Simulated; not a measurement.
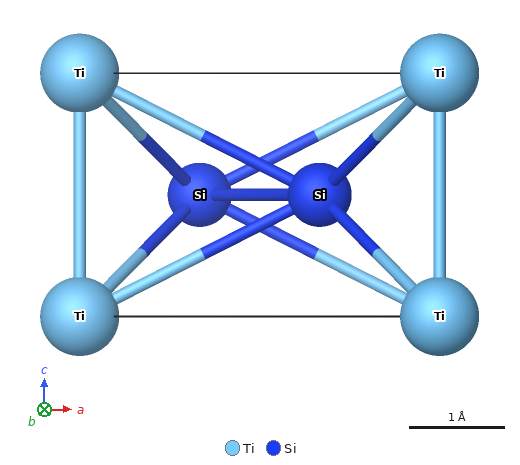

Starting structure of a crystal of TiSi2 (a generated structure, set up in P6/mmm). The picture is a ball-and-stick view of the cell of the calculation, seen along the b axis.

The run lets cell and atoms move.

Computed with Kohn-Sham DFT of a periodic cell, PBE, built-in PAW earlier set.

Input file:
```yaml
crystal:
  lattice:
    - [4.37464, 0.0, 0.0]
    - [-2.18732, 3.78855, 0.0]
    - [0.0, 0.0, 2.56101]
  atoms:
    - { symbol: Ti, position: [0.0, 0.0, 0.0] }
    - { symbol: Si, position: [0.33333, 0.66667, 0.5] }
    - { symbol: Si, position: [0.66667, 0.33333, 0.5] }
hamiltonian:
  xc: pbe
  pseudopotentials: { kind: paw, level: accurate }
kpoints:
  mp_grid: { grid: [7, 7, 10] }
scf:
  occupations: { method: fermi_dirac, width: 0.05 }
output:
  forces: true
  stress: true
  eigenvalues: true
relax:
  f_tol: 0.01
  max_steps: 40
  cell: { stress_tol: 0.05 }
```

Command:
```bash
dft run input.yaml --threads 2 --pin off --max-ram 5632MiB --backend cpu --events-out ev --progress --plain --runs-dir out
```

> What does the optimiser find from here?

The energy falls by 0.2 meV per atom in 3 accepted moves (4 points after the start). All forces vanish by symmetry, so only the cell relaxes. Pressure: −0.18 GPa at the start and 0.02 GPa at the end. The SCF was repeated once at an unchanged geometry on a basis and grid sized afresh for the cell, which shifted the energy by less than 0.05 meV per atom at most. The atoms keep their places relative to the cell (all moves are under 0.005 Å). Cell: a = b 4.375 → 4.383 Å (+0.2 %), c 2.561 → 2.549 Å (−0.5 %). Volume −0.1 %. Among the contacts that change: Ti–Ti 2.561 → 2.549 Å, Si–Si 2.561 → 2.549 Å, Si–Si 2.526 → 2.530 Å. The space group stays P6/mmm (No. 191).

Run time: the PBE cell relaxation behind this (3 atoms in its input) took 14 s on 2 threads of Arm Neoverse V2, with a peak memory of 0.46 GiB. The host was shared with other jobs. The program was a development build.
